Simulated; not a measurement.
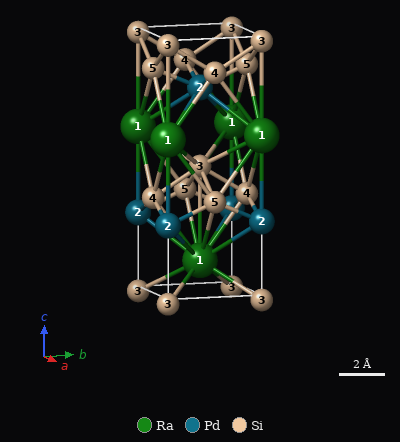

The structure as given in the input (ball-and-stick view of the cell 2 times as large as that of the calculation, set on its symmetry axes, seen slightly off an axis; atoms are numbered from 1 in the order of the input).

**RaPdSi3: geometry relaxation (part 1 of 2)**

- system: RaPdSi3 (5 atoms in the cell)
- method: DFT PBE, scalar-relativistic, plane waves, PAW, no spin polarisation

The structure was built on a prototype by a generator; it need not be a known phase. It belongs to a series of runs on one base structure; here: volume 22.431 Å³/atom. Figures and captions count atoms from 1; the log counts them from 0 in places.

### Input
```yaml
crystal:
  lattice:
    - [-2.1930516613, 2.1930516613, 5.8298046019]
    - [2.1930516613, -2.1930516613, 5.8298046019]
    - [2.1930516613, 2.1930516613, -5.8298046019]
  atoms:
    - { symbol: Ra, position: [0.6167781637, 0.6167781637, 0.0] }
    - { symbol: Pd, position: [0.2846857728, 0.2846857728, 0.0] }
    - { symbol: Si, position: [-0.0189164181, -0.0189164181, 0.0] }
    - { symbol: Si, position: [0.3670762307, 0.8670762307, 0.5] }
    - { symbol: Si, position: [0.8670762307, 0.3670762307, 0.5] }
basis:
  ecutwfc: 600
  ecutrho_ratio: 5
kpoints:
  mp_grid: { grid: [6, 6, 6] }
hamiltonian:
  xc: pbe
scf:
  occupations: { method: gaussian, width: 0.05 }
output:
  forces: true
  stress: true
  eigenvalues: true
relax:
  f_tol: 0.04
  max_steps: 40
  cell: { stress_tol: 0.4, fix: [volume] }
```

Hardware: 8 threads of Arm Neoverse N1, 16 GiB of memory available, shared host.

Launch command:
```bash
dft run input.yaml --threads 8 --pin off --max-ram 12288MiB --backend cpu --events-out ev --progress --plain --runs-dir out
```

### What the program printed
```
basis.fft_grid_basis auto: the FFT boxes are laid along the combinations [[1, 0, 1], [0, 1, 1], [0, 0, 1]] of the cell's own vectors, 4.386, 4.386 and 6.603 Å long. The dense box has 40×40×60 points. Along the cell's own vectors, as sized, it would have 60×60×60, 2.25 times as many. Of the 8 symmetry operations that the crystal satisfies within crystal.symmetry.tolerance (time reversal apart; of a slab, those that keep its plane) the dense box along the cell's own vectors carries 8, and the one as laid loses 6 of those. basis.fft_grid_basis: typed keeps the cell's own vectors: state it where this run's energies or levels are differenced outside the engine with another run's, or held beside a run that keeps those vectors.
Engine: dft, aarch64-unknown-linux-gnu
Pseudopotentials: kind: paw
Pseudopotential: Ra, paw, valence charge 20, recommended cutoff 540 eV (normal), Ra.paw
Pseudopotential: Pd, paw, valence charge 18, recommended cutoff 420 eV (normal), Pd.paw
Pseudopotential: Si, paw, valence charge 4, recommended cutoff 420 eV (normal), Si.paw
Functional definition: PBE
  parameter kappa = 0.804
  parameter beta = 0.06672455060314922
  exchange = pbe_x(kappa = kappa, mu = beta*pi^2/3)
  correlation = pbe_c(beta = beta)
Crystal: 5 atoms, lattice volume = 112.153 Å³
Basis set: ecut = 600 eV, 3751 PW (Γ), FFT grids on a1+a3, a2+a3, a3, exchange–correlation on 80×80×120 points (8 copies of the dense FFT grid, shifted against one another)
Bands: 30, of which v1, the nominal top of the filled ones, is band 25 counted from 1 (24 counted from 0)
Symmetry: 8 space group operations
Space group: I4mm (ITA 107), of the structure as read, at distance tolerance 4.8e-5 Å
k-points: 30 of 216 (time reversal used)
Non-local potential: Ra, projectors of the file, l = 0: 3, l = 1: 3, l = 2: 3, l = 3: 3
Non-local potential: Pd, projectors of the file, l = 0: 2, l = 1: 2, l = 2: 2, l = 3: 1
Non-local potential: Si, projectors of the file, l = 0: 2, l = 1: 2, l = 2: 2
PAW form: soft (Blöchl's): semilocal exchange-correlation on the pseudo side does not see the compensation charge
PAW one-centre angular grid: Ra, 590 points (default); XC on 64 Gauss nodes
PAW one-centre angular grid: Pd, 590 points (default); XC on 64 Gauss nodes
PAW one-centre angular grid: Si, 110 points (default); XC on 64 Gauss nodes
Initial density: superposition of atomic densities (chi_scale 0.1, normalization cell, long waves kept (reshape's long-wave potential 0.01 eV rms))
Initial wavefunctions: pseudopotential atomic-orbital guess
Functional: x = pbe(κ = 0.804, μ = 0.2195149727645171), c = pbe(β = 0.06672455060314922)
SCF iter   1: F=—  HF=-24268.264464 eV  |F-HF|=—  |Δ(HF+E_count)|=         —  Δρ=3.59e-1  dr2=3.27e2  ethr=3.10e-3  ⟨swp⟩=9.8  Hψ=5226  notcnv=0
preconditioner: auto → Resta (q_TF=auto, 2.385 Å⁻¹)  ε∞=6.8  [insulator: Δε(μ)=0.084 eV  Ē_g=7.999 eV  σ=0.050 eV  W_gap=0.53  n_scr=32 (ndim 8)  ℏωp=19.2 eV  f_vac=0.000  D(μ)=4.07/eV (n_scr^D=32)  ε∞_Penn≈6.8]
SCF iter   2: F=—  HF=-24240.625329 eV  |F-HF|=—  |Δ(HF+E_count)|=    2.76e1  Δρ=3.48e-2  dr2=1.77e0  ethr=3.10e-3  ⟨swp⟩=6.2  Hψ=3165  notcnv=0  defer=18
preconditioner: auto → Kerker (q_TF=auto, 2.385 Å⁻¹)  [metal: Δε(μ)=0.024 eV  Ē_g=7.869 eV  σ=0.050 eV  W_gap=0.26  n_scr=32 (ndim 8)  ℏωp=19.2 eV  f_vac=0.000  D(μ)=1.69/eV (n_scr^D=10)]
SCF iter   3: F=—  HF=-24240.399747 eV  |F-HF|=—  |Δ(HF+E_count)|=   2.26e-1  Δρ=1.90e-2  dr2=7.06e-1  ethr=3.10e-3  ⟨swp⟩=3.6  Hψ=1375  notcnv=0  defer=24
SCF iter   4: F=—  HF=-24240.259577 eV  |F-HF|=—  |Δ(HF+E_count)|=   1.40e-1  Δρ=3.43e-3  dr2=3.56e-2  ethr=1.41e-3  ⟨swp⟩=5.3  Hψ=1818  notcnv=0  defer=23
SCF iter   5: F=—  HF=-24240.252322 eV  |F-HF|=—  |Δ(HF+E_count)|=   7.25e-3  Δρ=1.01e-3  dr2=2.27e-3  ethr=7.12e-5  ⟨swp⟩=3.7  Hψ=1666  notcnv=0  defer=25
SCF iter   6: F=—  HF=-24240.252041 eV  |F-HF|=—  |Δ(HF+E_count)|=   2.82e-4  Δρ=2.27e-4  dr2=8.95e-5  ethr=4.53e-6  ⟨swp⟩=2.0  Hψ=1343  notcnv=0  defer=23
SCF iter   7: F=—  HF=-24240.252100 eV  |F-HF|=—  |Δ(HF+E_count)|=   5.90e-5  Δρ=5.16e-5  dr2=4.65e-6  ethr=1.79e-7  ⟨swp⟩=2.0  Hψ=1331  notcnv=0  defer=23
SCF iter   8: F=—  HF=-24240.252101 eV  |F-HF|=—  |Δ(HF+E_count)|=   7.89e-7  Δρ=1.66e-5  dr2=5.88e-7  ethr=9.29e-9  ⟨swp⟩=2.4  Hψ=1331  notcnv=0  defer=23
SCF iter   9: F=-24240.252101 eV  HF=-24240.252101 eV  |F-HF|=2.51e-8  |Δ(HF+E_count)|=   6.56e-8  Δρ=6.86e-6  dr2=6.05e-8  ethr=2.00e-10  ⟨swp⟩=12.4  Hψ=5768  notcnv=0
SCF 1 converged in 9 iterations: F = -24240.252101 eV  dr2 = 6.05e-8
  greatest PAW one-centre occupation: 0.999 electrons in one spin orbital (limit 2), on the Pd atom at site 1 (counted from 0), in its partial waves of l = 0
relax step   1: F+E_penalty+E_count = -24240.25210059 eV  Δ(F+E_penalty+E_count) = +0.000e0 eV  max|allowed force component| = 4.779e-1 eV/Å  Δτ_max = 0.0000 Å  P = +0.489 GPa  Ω = 112.153 Å³  fix = [volume]  reactions: volume +0.489 GPa  (9 SCF iters, dr2 threshold 1.00e-7 eV, accepted)
Basis set: ecut = 600 eV, 3719 PW (Γ), FFT grids on a1+a3, a2+a3, a3, exchange–correlation on 80×80×120 points (8 copies of the dense FFT grid, shifted against one another)
Initial density: handed on by an earlier stage of this run
Initial wavefunctions: those handed on with the density
iter 1 solved again at ethr=7.99e-5 eV; its pass at ethr=3.10e-3 eV (dr2=3.99e-2 eV) is discarded
SCF iter   1: F=—  HF=-24240.298381 eV  |F-HF|=—  |Δ(HF+E_count)|=         —  Δρ=5.17e-3  dr2=3.98e-2  ethr=7.99e-5  ⟨swp⟩=1.0  Hψ=4887  notcnv=0
preconditioner: auto → Kerker (q_TF=auto, 2.385 Å⁻¹)  [metal: Δε(μ)=0.027 eV  Ē_g=7.891 eV  σ=0.050 eV  W_gap=0.29  n_scr=32 (ndim 8)  ℏωp=19.2 eV  f_vac=0.000  D(μ)=1.92/eV (n_scr^D=10)]
SCF iter   2: F=—  HF=-24240.288191 eV  |F-HF|=—  |Δ(HF+E_count)|=   1.02e-2  Δρ=2.69e-3  dr2=1.05e-2  ethr=7.96e-5  ⟨swp⟩=2.0  Hψ=1090  notcnv=0
SCF iter   3: F=—  HF=-24240.285040 eV  |F-HF|=—  |Δ(HF+E_count)|=   3.15e-3  Δρ=7.15e-4  dr2=6.09e-4  ethr=2.10e-5  ⟨swp⟩=2.0  Hψ=1258  notcnv=0
SCF iter   4: F=—  HF=-24240.285005 eV  |F-HF|=—  |Δ(HF+E_count)|=   3.51e-5  Δρ=5.26e-4  dr2=4.24e-4  ethr=1.22e-6  ⟨swp⟩=2.0  Hψ=1467  notcnv=0
SCF iter   5: F=—  HF=-24240.284998 eV  |F-HF|=—  |Δ(HF+E_count)|=   6.64e-6  Δρ=8.75e-5  dr2=1.97e-5  ethr=8.49e-7  ⟨swp⟩=2.0  Hψ=1120  notcnv=0
SCF iter   6: F=—  HF=-24240.284994 eV  |F-HF|=—  |Δ(HF+E_count)|=   3.93e-6  Δρ=2.81e-5  dr2=1.18e-6  ethr=3.95e-8  ⟨swp⟩=2.1  Hψ=1327  notcnv=0
SCF iter   7: F=-24240.284994 eV  HF=-24240.284994 eV  |F-HF|=4.47e-9  |Δ(HF+E_count)|=   1.12e-7  Δρ=7.34e-6  dr2=6.36e-8  ethr=1.00e-9  ⟨swp⟩=7.0  Hψ=4285  notcnv=0
SCF 2 converged in 7 iterations: F = -24240.284994 eV  dr2 = 6.36e-8
relax step   2: F+E_penalty+E_count = -24240.28499398 eV  Δ(F+E_penalty+E_count) = -3.289e-2 eV  max|allowed force component| = 2.285e-1 eV/Å  Δτ_max = 0.0421 Å  P = -0.630 GPa  Ω = 112.153 Å³  fix = [volume]  reactions: volume -0.630 GPa  (7 SCF iters, dr2 threshold 5.00e-7 eV, accepted)
Basis set: ecut = 600 eV, 3671 PW (Γ), FFT grids on a1+a3, a2+a3, a3, exchange–correlation on 80×80×120 points (8 copies of the dense FFT grid, shifted against one another)
iter 1 solved again at ethr=1.24e-4 eV; its pass at ethr=3.10e-3 eV (dr2=6.22e-2 eV) is discarded
SCF iter   1: F=—  HF=-24240.327419 eV  |F-HF|=—  |Δ(HF+E_count)|=         —  Δρ=6.24e-3  dr2=6.23e-2  ethr=1.24e-4  ⟨swp⟩=1.7  Hψ=5092  notcnv=0
preconditioner: auto → Kerker (q_TF=auto, 2.385 Å⁻¹)  [metal: Δε(μ)=0.028 eV  Ē_g=7.811 eV  σ=0.050 eV  W_gap=0.31  n_scr=32 (ndim 8)  ℏωp=19.2 eV  f_vac=0.000  D(μ)=2.42/eV (n_scr^D=10)]
SCF iter   2: F=—  HF=-24240.313061 eV  |F-HF|=—  |Δ(HF+E_count)|=   1.44e-2  Δρ=3.27e-3  dr2=1.73e-2  ethr=1.24e-4  ⟨swp⟩=2.1  Hψ=1146  notcnv=0
SCF iter   3: F=—  HF=-24240.308425 eV  |F-HF|=—  |Δ(HF+E_count)|=   4.64e-3  Δρ=8.19e-4  dr2=8.36e-4  ethr=3.46e-5  ⟨swp⟩=2.0  Hψ=1291  notcnv=0
SCF iter   4: F=—  HF=-24240.308410 eV  |F-HF|=—  |Δ(HF+E_count)|=   1.50e-5  Δρ=6.48e-4  dr2=6.63e-4  ethr=1.67e-6  ⟨swp⟩=2.0  Hψ=1467  notcnv=0
SCF iter   5: F=—  HF=-24240.308311 eV  |F-HF|=—  |Δ(HF+E_count)|=   9.91e-5  Δρ=1.28e-4  dr2=3.08e-5  ethr=1.33e-6  ⟨swp⟩=2.0  Hψ=1117  notcnv=0
SCF iter   6: F=—  HF=-24240.308375 eV  |F-HF|=—  |Δ(HF+E_count)|=   6.39e-5  Δρ=4.68e-5  dr2=2.75e-6  ethr=6.15e-8  ⟨swp⟩=2.1  Hψ=1335  notcnv=0
SCF iter   7: F=-24240.308375 eV  HF=-24240.308375 eV  |F-HF|=7.65e-9  |Δ(HF+E_count)|=   3.86e-7  Δρ=8.97e-6  dr2=1.04e-7  ethr=1.00e-9  ⟨swp⟩=7.2  Hψ=4671  notcnv=0
SCF 3 converged in 7 iterations: F = -24240.308375 eV  dr2 = 1.04e-7
relax step   3: F+E_penalty+E_count = -24240.30837466 eV  Δ(F+E_penalty+E_count) = -2.338e-2 eV  max|allowed force component| = 9.172e-3 eV/Å  Δτ_max = 0.0496 Å  P = -1.978 GPa  Ω = 112.153 Å³  energy of the carried Pulay correction = +6.885e-18 eV  fix = [volume]  reactions: volume -1.978 GPa  (7 SCF iters, dr2 threshold 5.00e-7 eV, accepted)
Basis set: ecut = 600 eV, 3717 PW (Γ), FFT grids on a1+a3, a2+a3, a3, exchange–correlation on 80×80×120 points (8 copies of the dense FFT grid, shifted against one another)
iter 1 solved again at ethr=3.01e-5 eV; its pass at ethr=3.10e-3 eV (dr2=1.51e-2 eV) is discarded
SCF iter   1: F=—  HF=-24240.316663 eV  |F-HF|=—  |Δ(HF+E_count)|=         —  Δρ=2.98e-3  dr2=1.53e-2  ethr=3.01e-5  ⟨swp⟩=2.0  Hψ=5303  notcnv=0
preconditioner: auto → Kerker (q_TF=auto, 2.385 Å⁻¹)  [metal: Δε(μ)=0.037 eV  Ē_g=7.748 eV  σ=0.050 eV  W_gap=0.39  n_scr=32 (ndim 8)  ℏωp=19.2 eV  f_vac=0.000  D(μ)=3.22/eV (n_scr^D=30)]
SCF iter   2: F=—  HF=-24240.313791 eV  |F-HF|=—  |Δ(HF+E_count)|=   2.87e-3  Δρ=1.63e-3  dr2=4.89e-3  ethr=3.01e-5  ⟨swp⟩=1.6  Hψ=929  notcnv=0
SCF iter   3: F=—  HF=-24240.312855 eV  |F-HF|=—  |Δ(HF+E_count)|=   9.36e-4  Δρ=9.34e-4  dr2=1.40e-3  ethr=9.79e-6  ⟨swp⟩=2.0  Hψ=1197  notcnv=0
SCF iter   4: F=—  HF=-24240.312675 eV  |F-HF|=—  |Δ(HF+E_count)|=   1.80e-4  Δρ=2.88e-4  dr2=1.26e-4  ethr=2.81e-6  ⟨swp⟩=2.0  Hψ=1129  notcnv=0
SCF iter   5: F=—  HF=-24240.312725 eV  |F-HF|=—  |Δ(HF+E_count)|=   5.01e-5  Δρ=8.01e-5  dr2=1.59e-5  ethr=2.51e-7  ⟨swp⟩=2.2  Hψ=1307  notcnv=0
SCF iter   6: F=—  HF=-24240.312723 eV  |F-HF|=—  |Δ(HF+E_count)|=   2.19e-6  Δρ=2.82e-5  dr2=9.39e-7  ethr=3.17e-8  ⟨swp⟩=2.1  Hψ=1332  notcnv=0
SCF iter   7: F=-24240.312722 eV  HF=-24240.312722 eV  |F-HF|=9.96e-9  |Δ(HF+E_count)|=   4.78e-8  Δρ=6.95e-6  dr2=6.31e-8  ethr=1.00e-9  ⟨swp⟩=7.1  Hψ=4578  notcnv=0
SCF 4 converged in 7 iterations: F = -24240.312722 eV  dr2 = 6.31e-8
relax step   4: F+E_penalty+E_count = -24240.31272247 eV  Δ(F+E_penalty+E_count) = -4.348e-3 eV  max|allowed force component| = 3.718e-2 eV/Å  Δτ_max = 0.0182 Å  P = -2.657 GPa  Ω = 112.153 Å³  energy of the carried Pulay correction = -1.033e-18 eV  fix = [volume]  reactions: volume -2.657 GPa  (7 SCF iters, dr2 threshold 5.00e-7 eV, accepted)
Basis set: ecut = 600 eV, 3717 PW (Γ), FFT grids on a1+a3, a2+a3, a3, exchange–correlation on 90×90×120 points (8 copies of the dense FFT grid, shifted against one another)
Initial wavefunctions: pseudopotential atomic-orbital guess (no wavefunctions were taken with the density)
iter 1 solved again at ethr=1.40e-7 eV; its pass at ethr=3.10e-3 eV (dr2=7.01e-5 eV) is discarded
SCF iter   1: F=—  HF=-24240.312675 eV  |F-HF|=—  |Δ(HF+E_count)|=         —  Δρ=4.43e-5  dr2=1.17e-7  ethr=1.40e-7  ⟨swp⟩=3.1  Hψ=6762  notcnv=0
preconditioner: auto → Kerker (q_TF=auto, 2.385 Å⁻¹)  [metal: Δε(μ)=0.037 eV  Ē_g=7.745 eV  σ=0.050 eV  W_gap=0.39  n_scr=32 (ndim 8)  ℏωp=19.2 eV  f_vac=0.000  D(μ)=3.06/eV (n_scr^D=22)]
SCF iter   2: F=—  HF=-24240.312721 eV  |F-HF|=—  |Δ(HF+E_count)|=   4.67e-5  Δρ=2.27e-5  dr2=4.90e-8  ethr=2.34e-10  ⟨swp⟩=3.1  Hψ=2010  notcnv=0
SCF iter   3: F=—  HF=-24240.312728 eV  |F-HF|=—  |Δ(HF+E_count)|=   6.66e-6  Δρ=3.71e-6  dr2=2.51e-8  ethr=9.79e-11  ⟨swp⟩=2.0  Hψ=1380  notcnv=0
SCF iter   4: F=—  HF=-24240.312728 eV  |F-HF|=—  |Δ(HF+E_count)|=   6.22e-8  Δρ=2.42e-6  dr2=3.88e-9  ethr=5.01e-11  ⟨swp⟩=2.0  Hψ=1072  notcnv=0
SCF iter   5: F=-24240.312728 eV  HF=-24240.312728 eV  |F-HF|=4.00e-10  |Δ(HF+E_count)|=   6.48e-8  Δρ=4.46e-7  dr2=3.02e-10  ethr=6.40e-12  ⟨swp⟩=5.3  Hψ=3449  notcnv=0
SCF 5 converged in 5 iterations: F = -24240.312728 eV  dr2 = 3.02e-10
relax step   5: F+E_penalty+E_count = -24240.31272815 eV  Δ(F+E_penalty+E_count) = -5.689e-6 eV  max|allowed force component| = 3.714e-2 eV/Å  Δτ_max = 0.0000 Å  P = -2.657 GPa  Ω = 112.153 Å³  fix = [volume]  reactions: volume -2.657 GPa  stress off target by 2.37e-1 GPa on what of the cell is left free  SCF on the basis re-selected at this cell (its energy is not comparable with the rows above)  (5 SCF iters)
```

Time and hardware: the PBE fixed-volume relaxation behind this (5 atoms in its input) took 23 s of wall time on 8 threads of Arm Neoverse N1. The machine was shared with other jobs. The program was a development build.
